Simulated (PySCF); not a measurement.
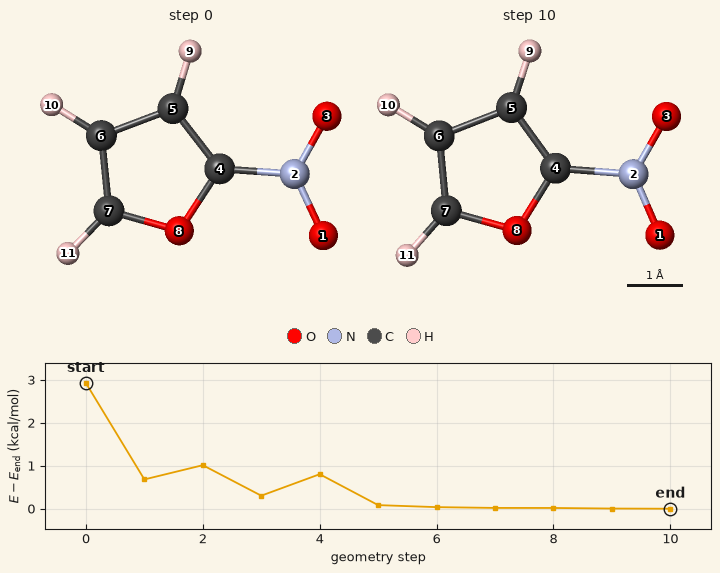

First and last geometry of a relaxation of C4H3NO3, with the history of the run. Style: ball-and-stick. Shown face on.

The start comes from GFN2-xTB. Its atoms were then displaced at random by about 0.01 Å.

All numbers below come from PBE0-D3(BJ)/def2-SVP geometry optimisation, gas phase (PySCF 2.14.0, density-fitted response routines). 

**Read the history and describe the run.**

It converged. H11 moves most after the best rigid fit: 0.042 Å. By element the largest moves are H 0.042 Å, C 0.040 Å, O 0.029 Å, N 0.015 Å. Some distances before and after: N2–C4 1.377 → 1.431 Å, O1–N2 1.237 → 1.209 Å, C4–C5 1.390 → 1.365 Å, C5–C6 1.402 → 1.423 Å. Among the angles between lasting bonds that change: C5–C4–O8 108.7° → 112.0°, C6–C7–H11 130.1° → 133.2°, C4–C5–C6 107.2° → 104.7°. After 10 geometry steps the energy has fallen by 2.93 kcal/mol.

```
step  E − E(0), kcal/mol
   0                0.00
   1               -2.24
   2               -1.91
   3               -2.62
   4               -2.12
   5               -2.84
   6               -2.89
   7               -2.91
   8               -2.91
   9               -2.92
  10               -2.93
```

Timing: the PBE0-D3(BJ)/def2-SVP geometry optimisation behind this (11 atoms in its input) took 66 s of wall time on one thread of Arm Neoverse V2, with a peak memory of 0.53 GiB. The host was shared with other jobs, which can slow a run.
